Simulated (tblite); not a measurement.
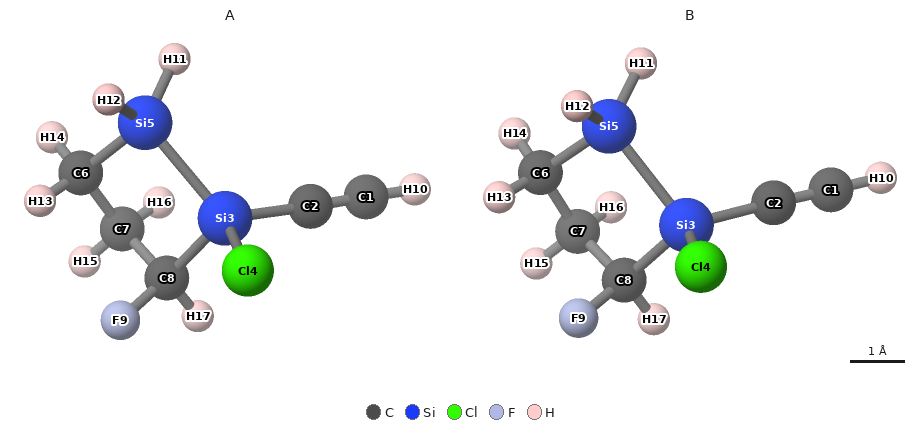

Two geometries of C5H8ClFSi2, drawn at one scale. One is the start of a relaxation, the other its converged end. A ball-and-stick model, seen at a tilt.

These are results of GFN2-xTB geometry optimisation, gas phase in tblite, not measurements. 

Question: Which geometry has the lower energy?

Answer: Structure A is the relaxed one. The largest move after the best rigid fit is that of H10, 0.28 Å. Largest moves by element: H 0.28 Å, Si 0.18 Å, C 0.17 Å, Cl 0.15 Å, F 0.06 Å. Some distances before and after: Si3–C8 1.883 → 1.950 Å, Si5–H11 1.496 → 1.468 Å, C8–F9 1.366 → 1.392 Å, C7–C8 1.550 → 1.526 Å. Bond angles that change, for instance: C2–Si3–C8 114.3° → 104.0°, Cl4–Si3–Si5 112.9° → 122.5°, C2–Si3–Si5 110.9° → 116.0°. Over 66 geometry steps the energy falls by 4.87 kcal/mol. The run took 3.5 s on 1 thread of Intel(R) Xeon(R) Processor @ 2.50GHz, with other jobs on the host.
